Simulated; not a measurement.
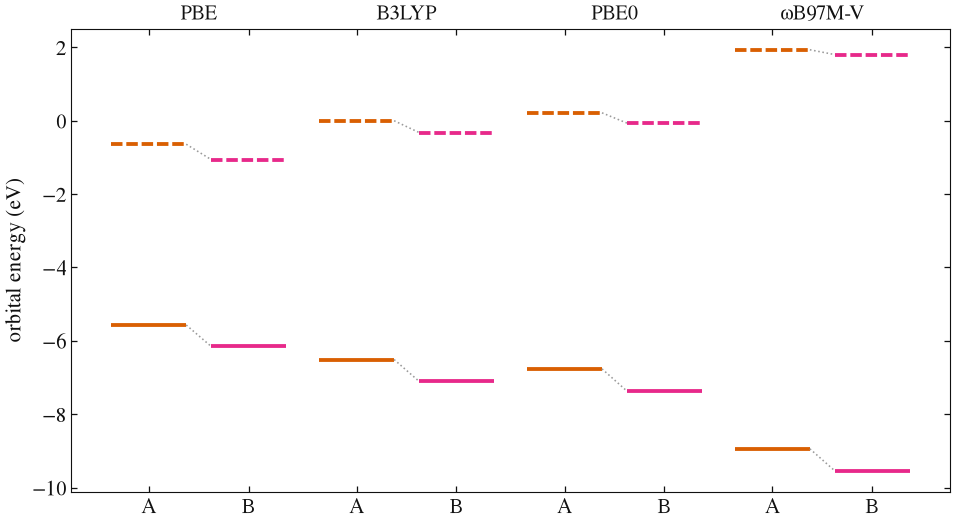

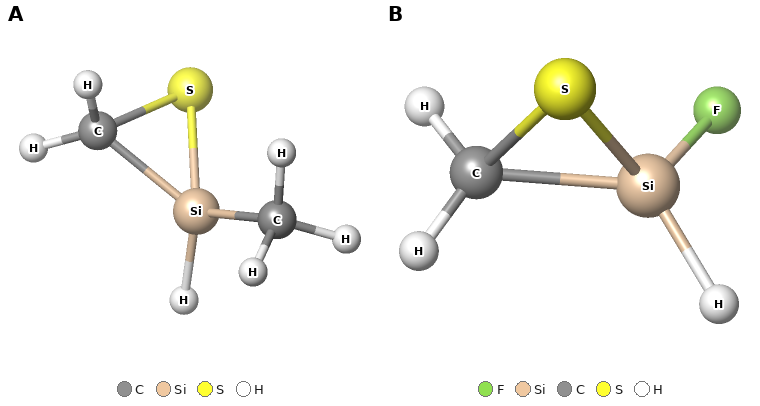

One change: A, C₂H₆SSi (SMILES C[Si@H]1CS1), becomes B, CH₃FSSi (SMILES F[Si@@H]1CS1). CH₃ on Si is replaced by F. HOMO (solid) and LUMO (dashed) computed in def2-TZVPP at PBE0-D4/def2-TZVP geometries, both minima by their frequencies, gas phase. Empty levels above zero depend strongly on the basis.

### What does the change do to HOMO and LUMO?

PBE: the HOMO falls by 0.58 eV, the LUMO falls by 0.42 eV, and the separation goes from 4.93 to 5.09 eV. B3LYP: the HOMO falls by 0.59 eV, the LUMO falls by 0.32 eV, and the separation goes from 6.51 to 6.78 eV. PBE0: the HOMO falls by 0.61 eV, the LUMO falls by 0.28 eV, and the separation goes from 6.98 to 7.30 eV. ωB97M-V: the HOMO falls by 0.60 eV, the LUMO falls by 0.13 eV, and the separation goes from 10.88 to 11.34 eV.

### Do the functionals agree on the effect?

They agree on the direction for both levels; the HOMO shift lies between −0.61 and −0.58 eV and the LUMO shift between −0.42 and −0.13 eV, while the separations themselves differ by up to 6.3 eV between functionals.
